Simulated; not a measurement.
## Electronic structure of FH6NOSi2 in real space

The calculation's input:

```
crystal:
  periodic: [false, false, false]
  atoms:
    - { symbol: Si, position_ang: [0.0, 0.0, 0.0] }
    - { symbol: H, position_ang: [0.0, 0.0, 1.46] }
    - { symbol: O, position_ang: [1.5842, 0.0, -0.5594] }
    - { symbol: Si, position_ang: [2.4906, -1.3762, -0.8866] }
    - { symbol: H, position_ang: [1.6598, -2.3521, -1.5857] }
    - { symbol: H, position_ang: [3.6318, -1.0202, -1.7249] }
    - { symbol: H, position_ang: [2.9691, -1.9538, 0.366] }
    - { symbol: "N", position_ang: [-0.8572, 1.4851, -0.6061] }
    - { symbol: H, position_ang: [-1.8773, 1.43, -0.8888] }
    - { symbol: H, position_ang: [-0.3367, 2.4058, -0.6766] }
    - { symbol: F, position_ang: [-0.7489, -1.2974, -0.5295] }
basis:
  gaussian: { orbitals: "6-31G" }
hamiltonian:
  xc: pbe
relax:
  f_tol: 0.02
  max_steps: 40
output:
  orbitals: {}
```

Command:

```sh
dft run input.yaml --threads 1 --pin off --max-ram 2048MiB --backend cpu --events-out ev --progress --plain --runs-dir out
```

The fields are those of the run's last geometry, not of the input's.

Computed with RKS PBE/6-31G.

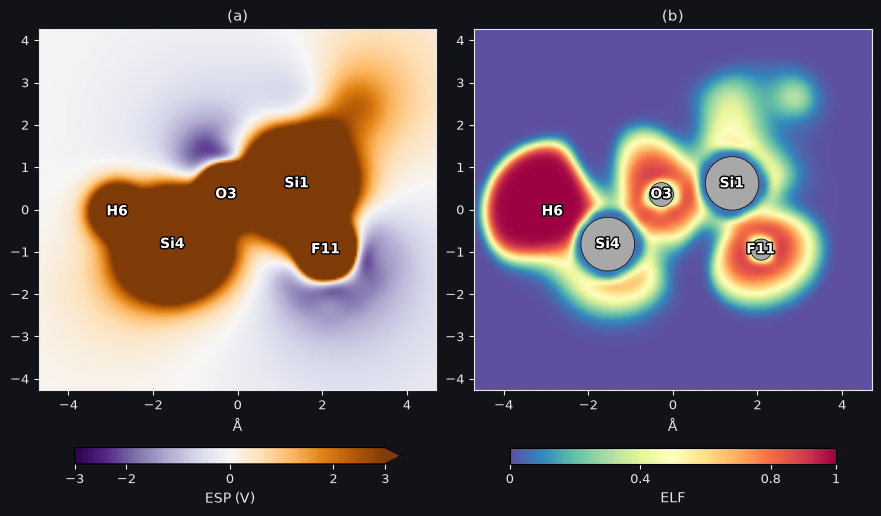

Figure 1. (a) electrostatic potential; (b) electron localisation function on the plane of atoms O3, Si4 and H6. Grey discs cover the atomic cores in the ELF map.

> Interpret the plot.

The plane passes through Si, O, H and F nuclei.
Si–O (1.70 Å): the ELF peaks at about 0.85 between the atoms (a polar covalent bond).
Si–F (1.72 Å): the ELF peaks at about 0.80 in the valence shell of F, 0.5 Å from its nucleus, and is about 0.40 at the midpoint.
Si–H (1.51 Å): the ELF climbs to about 1 towards the hydrogen, as it does in any bond to H.
The ELF also peaks beside F11 and O3, away from the bonds: lone-pair regions.
In this plane, outside the dense part of the molecule, the potential is most negative (−2.2 V) near O3.

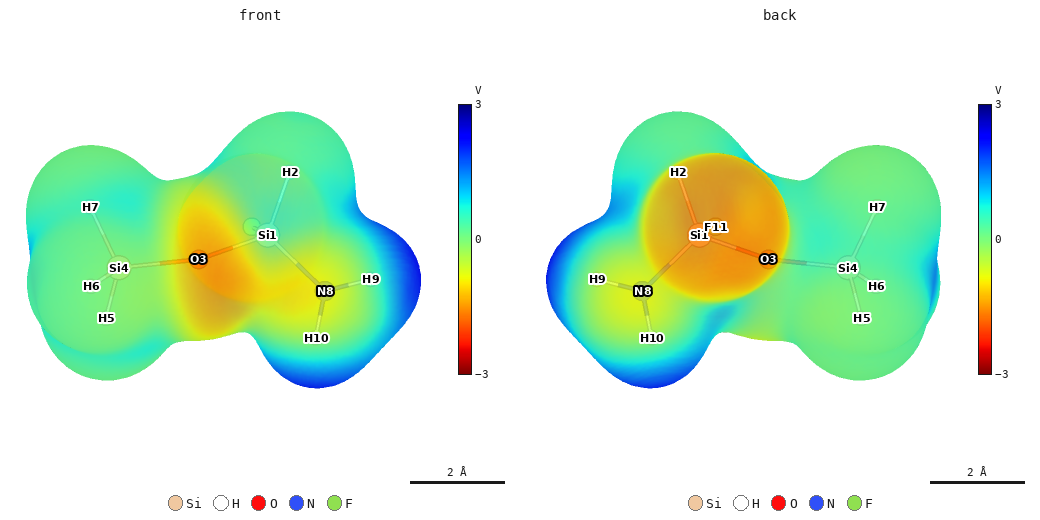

Figure 2. The molecular electrostatic potential painted on the density surface at 0.002 e/bohr³, seen from the front and from behind; the colour scale runs from red (negative) to blue (positive).

> Describe the electrostatic potential map.

The most negative region (about −1.6 V, or −37 kcal/mol for a unit charge) lies over F11, the most positive (about +2.1 V, or +48 kcal/mol for a unit charge) over H9.

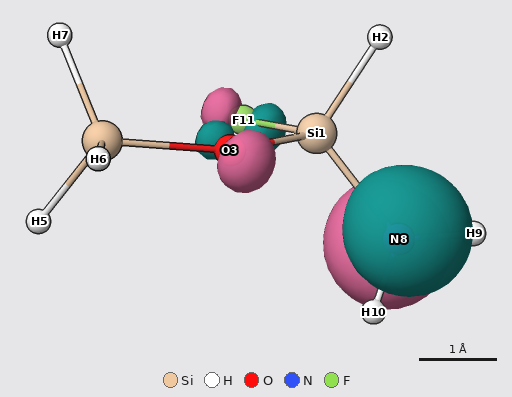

Figure 3. One frontier orbital at ±0.2 Å⁻³ᐟ² (teal and pink are the two phases), seen at a tilt.

> Which orbital is it: HOMO or LUMO?

The HOMO, at −6.11 eV. By Hirshfeld shares it lies mainly on N8 (about 70 %); largely a lone pair of N8.

Timing: the PBE/6-31G relaxation behind this (11 atoms in its input) took 91 s of wall time on one thread of Arm Neoverse V2, with a peak memory of 0.16 GiB. The host was shared, and the program was a development build.
